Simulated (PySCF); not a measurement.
**Geometry relaxation, with input and output: Ge2H4OF2**

Ge2H4OF2, SMILES [F][GeH]([F])[O][GeH3], computed with PBE0-D3(BJ)/def2-SVP geometry optimisation, gas phase (PySCF 2.14.0).

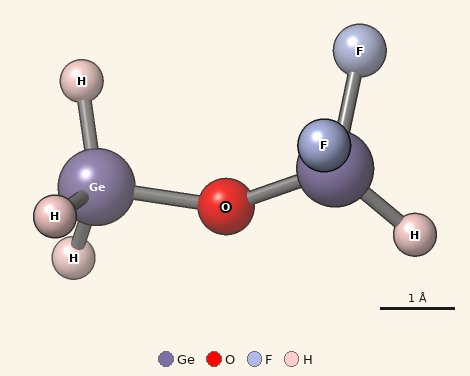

Fig. 1: The input geometry (ball-and-stick view, seen at a tilt). Sticks mark near contacts.

The input
```
{"job": {"xc": "PBE0", "basis": "def2-SVP", "d3": "d3bj", "grid": 2, "kind": "geom", "shake": 0.01}, "charge": 0, "multiplicity": 1}
Ge     1.604221    -0.017194    -0.275241
O      0.026209    -0.571907     0.029772
Ge    -1.690897    -0.166770     0.307646
F      2.031611     1.263826     0.819025
F      1.605876     0.843628    -1.787873
H      2.584252    -1.069310    -0.266882
H     -1.733078     0.401388     1.701565
H     -2.090885     0.809735    -0.744743
H     -2.293059    -1.516544     0.208182
```

The first line tells a small driver script what to run in PySCF; the rest is the geometry in Å.

Run on 1 CPU thread, shared host.

Command:
```bash
OMP_NUM_THREADS=1 python <driver script> task.json out
```

Output
```
step   0  E = -4429.89142643  max force = 0.043136
step   1  E = -4429.89796518  max force = 0.016324
step   2  E = -4429.89891097  max force = 0.003132
step   3  E = -4429.89908934  max force = 0.003123
step   4  E = -4429.89920652  max force = 0.003630
step   5  E = -4429.89931666  max force = 0.002923
step   6  E = -4429.89935505  max force = 0.000962
step   7  E = -4429.89938370  max force = 0.001111
step   8  E = -4429.89941268  max force = 0.002974
step   9  E = -4429.89945271  max force = 0.003654
step  10  E = -4429.89951835  max force = 0.002218
step  11  E = -4429.89954972  max force = 0.000589
step  12  E = -4429.89956419  max force = 0.000144
optimisation converged
```

Trajectory as extended XYZ (Å, eV, eV/Å), 11 of the 13 frames kept, from step=0 to step=12
```
9
Properties=species:S:1:pos:R:3:forces:R:3 step=0 energy=-120543.48563
Ge    1.6042   -0.0172   -0.2752   -0.7247   2.2181  -0.3829
O     0.0262   -0.5719    0.0298   -0.2075  -0.3721   0.0947
Ge   -1.6909   -0.1668    0.3076    1.0394   0.0989   0.2374
F     2.0316    1.2638    0.8190   -0.0962  -0.3284  -0.0305
F     1.6059    0.8436   -1.7879    0.0164  -0.2920   0.2141
H     2.5842   -1.0693   -0.2669    1.2563  -1.3049   0.0245
H    -1.7331    0.4014    1.7016   -0.2097   0.2595   0.5028
H    -2.0909    0.8097   -0.7447   -0.3779   0.5266  -0.5729
H    -2.2931   -1.5165    0.2082   -0.6961  -0.8058  -0.0871
9
Properties=species:S:1:pos:R:3:forces:R:3 step=1 energy=-120543.66356
Ge    1.5793   -0.0158   -0.2675   -0.3620  -0.8394   0.3983
O     0.0107   -0.7146    0.0233    0.3583   0.1626  -0.1422
Ge   -1.6749   -0.1929    0.3151   -0.2361  -0.0123   0.0296
F     1.8975    1.1288    0.9722    0.0400   0.2883   0.0895
F     1.5697    0.8530   -1.7406   -0.0300   0.3047  -0.3122
H     2.6576   -1.0928   -0.2799   -0.0338   0.0920  -0.0392
H    -1.7744    0.4299    1.7317    0.0496  -0.0843  -0.2097
H    -2.1150    0.8185   -0.7759    0.1234  -0.1328   0.1541
H    -2.4794   -1.5122    0.2145    0.0907   0.2212   0.0317
9
Properties=species:S:1:pos:R:3:forces:R:3 step=2 energy=-120543.68930
Ge    1.5651   -0.0355   -0.2563   -0.1162  -0.1104   0.0766
O     0.0134   -0.7447    0.0256    0.1610  -0.0798  -0.0541
Ge   -1.6649   -0.2013    0.3139   -0.0983   0.0690   0.0047
F     1.8593    1.1486    0.9639    0.0043   0.0369  -0.0398
F     1.5254    0.8534   -1.7331   -0.0018   0.0472   0.0029
H     2.6726   -1.0755   -0.2824    0.0035   0.0297  -0.0076
H    -1.7410    0.4199    1.7171    0.0132  -0.0025   0.0136
H    -2.0551    0.8195   -0.7680    0.0250  -0.0001  -0.0021
H    -2.5038   -1.4824    0.2122    0.0093   0.0101   0.0058
9
Properties=species:S:1:pos:R:3:forces:R:3 step=4 energy=-120543.69734
Ge    1.5422   -0.0589   -0.2555    0.0677   0.1867  -0.0753
O     0.0158   -0.8086    0.0233   -0.0794  -0.1531   0.0286
Ge   -1.6470   -0.2012    0.3190    0.0389   0.0638   0.0058
F     1.7911    1.1634    0.9390   -0.0061  -0.0337   0.0108
F     1.4671    0.8391   -1.7295    0.0053  -0.0407   0.0230
H     2.6989   -1.0407   -0.2814    0.0035  -0.0199   0.0054
H    -1.6875    0.4057    1.7292   -0.0066   0.0022   0.0137
H    -1.9727    0.8463   -0.7561   -0.0138   0.0151  -0.0065
H    -2.5368   -1.4430    0.2049   -0.0095  -0.0203  -0.0055
9
Properties=species:S:1:pos:R:3:forces:R:3 step=5 energy=-120543.70034
Ge    1.5237   -0.0709   -0.2631    0.0866   0.1503  -0.0757
O     0.0164   -0.8632    0.0188   -0.0970  -0.0653   0.0394
Ge   -1.6267   -0.1964    0.3267    0.0561   0.0042   0.0052
F     1.7297    1.1694    0.9214   -0.0140  -0.0318   0.0229
F     1.4266    0.8175   -1.7416    0.0041  -0.0454   0.0109
H     2.7121   -1.0148   -0.2769   -0.0015  -0.0210   0.0003
H    -1.6425    0.3901    1.7463   -0.0080   0.0028   0.0019
H    -1.9103    0.8767   -0.7355   -0.0157   0.0117   0.0038
H    -2.5580   -1.4063    0.1968   -0.0105  -0.0054  -0.0086
9
Properties=species:S:1:pos:R:3:forces:R:3 step=6 energy=-120543.70138
Ge    1.5183   -0.0731   -0.2697    0.0407   0.0495  -0.0357
O     0.0166   -0.8812    0.0170   -0.0475   0.0035   0.0239
Ge   -1.6176   -0.1935    0.3328    0.0340  -0.0189   0.0038
F     1.7031    1.1748    0.9100   -0.0119  -0.0133   0.0133
F     1.4174    0.7984   -1.7570    0.0033  -0.0234  -0.0011
H     2.7152   -1.0072   -0.2707   -0.0029  -0.0083  -0.0027
H    -1.6282    0.3762    1.7594   -0.0033   0.0000  -0.0015
H    -1.8882    0.8969   -0.7159   -0.0071   0.0067   0.0070
H    -2.5656   -1.3893    0.1870   -0.0052   0.0041  -0.0069
9
Properties=species:S:1:pos:R:3:forces:R:3 step=7 energy=-120543.70216
Ge    1.5160   -0.0739   -0.2785   -0.0191  -0.0571   0.0113
O     0.0163   -0.8893    0.0161    0.0177   0.0516  -0.0001
Ge   -1.6108   -0.1902    0.3417   -0.0023  -0.0220   0.0023
F     1.6794    1.1883    0.8890   -0.0044   0.0116  -0.0001
F     1.4200    0.7666   -1.7825    0.0023   0.0031  -0.0120
H     2.7164   -1.0040   -0.2567   -0.0013   0.0063  -0.0033
H    -1.6225    0.3504    1.7797    0.0025  -0.0043  -0.0011
H    -1.8715    0.9260   -0.6827    0.0040   0.0019   0.0066
H    -2.5722   -1.3719    0.1667    0.0007   0.0089  -0.0035
9
Properties=species:S:1:pos:R:3:forces:R:3 step=8 energy=-120543.70295
Ge    1.5118   -0.0775   -0.2921   -0.0768  -0.1529   0.0547
O     0.0148   -0.8989    0.0153    0.0853   0.0877  -0.0259
Ge   -1.6015   -0.1846    0.3577   -0.0445  -0.0155   0.0001
F     1.6382    1.2198    0.8413    0.0064   0.0374  -0.0169
F     1.4294    0.7030   -1.8277   -0.0003   0.0300  -0.0152
H     2.7191   -0.9970   -0.2244    0.0023   0.0189  -0.0011
H    -1.6175    0.2955    1.8169    0.0077  -0.0104  -0.0002
H    -1.8390    0.9804   -0.6177    0.0143  -0.0045   0.0040
H    -2.5844   -1.3387    0.1235    0.0056   0.0094   0.0004
9
Properties=species:S:1:pos:R:3:forces:R:3 step=10 energy=-120543.70582
Ge    1.5092   -0.0838   -0.3121   -0.0802  -0.1141   0.0548
O     0.0112   -0.8930    0.0163    0.0906   0.0420  -0.0275
Ge   -1.5975   -0.1782    0.3857   -0.0542   0.0141  -0.0048
F     1.5862    1.2948    0.7273    0.0173   0.0191  -0.0330
F     1.4652    0.5805   -1.9030   -0.0042   0.0396  -0.0104
H     2.7239   -0.9810   -0.1485    0.0025   0.0170   0.0062
H    -1.6329    0.1692    1.8813    0.0084  -0.0119   0.0067
H    -1.7931    1.0752   -0.4833    0.0129  -0.0056   0.0013
H    -2.6013   -1.2817    0.0293    0.0068  -0.0002   0.0067
9
Properties=species:S:1:pos:R:3:forces:R:3 step=11 energy=-120543.70668
Ge    1.5017   -0.0923   -0.3336    0.0125   0.0303  -0.0301
O     0.0075   -0.8900    0.0166   -0.0030  -0.0168   0.0018
Ge   -1.5943   -0.1731    0.4156   -0.0126   0.0160  -0.0097
F     1.5417    1.3629    0.5985    0.0070  -0.0022   0.0218
F     1.4880    0.4699   -1.9654   -0.0051  -0.0298   0.0127
H     2.7276   -0.9518   -0.0810    0.0016   0.0001  -0.0016
H    -1.6428    0.0395    1.9358    0.0036   0.0016   0.0037
H    -1.7429    1.1546   -0.3441   -0.0016   0.0034  -0.0009
H    -2.6155   -1.2178   -0.0495   -0.0024  -0.0027   0.0022
9
Properties=species:S:1:pos:R:3:forces:R:3 step=12 energy=-120543.70707
Ge    1.5042   -0.0915   -0.3270   -0.0019   0.0027  -0.0014
O     0.0078   -0.8888    0.0177    0.0013  -0.0018   0.0008
Ge   -1.5972   -0.1725    0.4064   -0.0036   0.0059  -0.0010
F     1.5630    1.3419    0.6377    0.0041  -0.0074   0.0007
F     1.4789    0.5012   -1.9471   -0.0026  -0.0031  -0.0047
H     2.7262   -0.9644   -0.1028    0.0011   0.0003   0.0015
H    -1.6392    0.0817    1.9207    0.0008   0.0011   0.0010
H    -1.7604    1.1327   -0.3889    0.0010   0.0012   0.0007
H    -2.6122   -1.2382   -0.0238   -0.0002   0.0011   0.0025
```

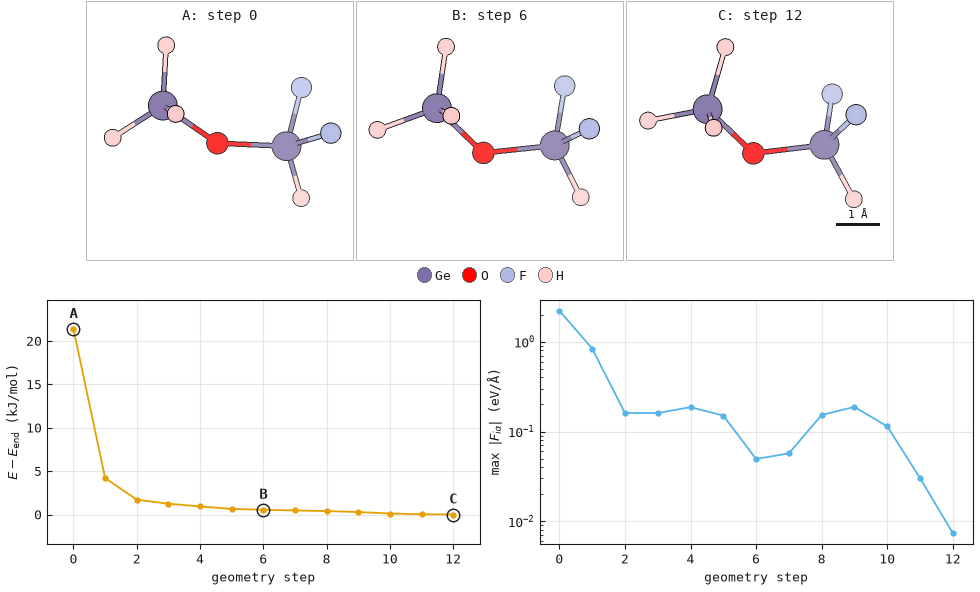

Fig. 2: Frames of the relaxation (ball-and-stick view, seen at a tilt) above the curves, on which the letters mark them (steps are counted from 0).

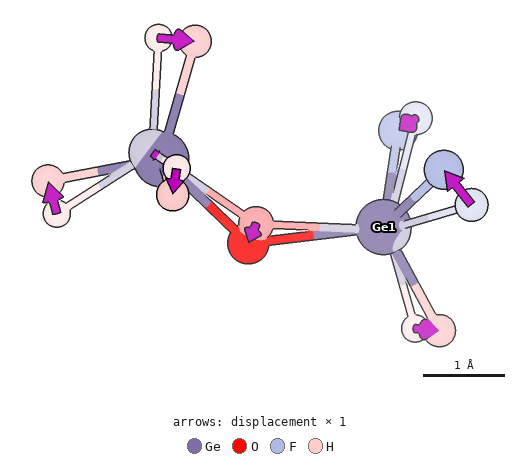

Fig. 3: Start (faint) and end (solid) with the displacements as pink arrows, at true length (ball-and-stick view, seen at a tilt). The two geometries are laid on each other by the best rigid fit. F4 moves most after the best rigid fit: 0.56 Å. Largest moves by element: F 0.56 Å, H 0.52 Å, O 0.29 Å, Ge 0.14 Å. Distances before and after: Ge1–H6 1.438 → 1.518 Å, Ge3–H9 1.481 → 1.533 Å, Ge3–H8 1.490 → 1.537 Å, Ge3–H7 1.506 → 1.536 Å. Among the angles that change: Ge1–O2–Ge3 147.8° → 129.1°, O2–Ge3–H9 100.0° → 104.7°, H8–Ge3–H9 116.1° → 112.0°. After 12 geometry steps the energy has fallen by 21.4 kJ/mol. Largest force component: 2.2 eV/Å at the start, 0.0074 eV/Å at the end. (Atoms are counted from 1 in the order of the input.)

Summary

- outcome: converged
- total energy: −4429.899564 hartree
- dipole moment: 1.80 D
- point group: C1
- wall time: 2 min
- peak memory: 0.62 GiB

Hardware: one thread of Arm Neoverse V2. The machine was shared with other jobs.
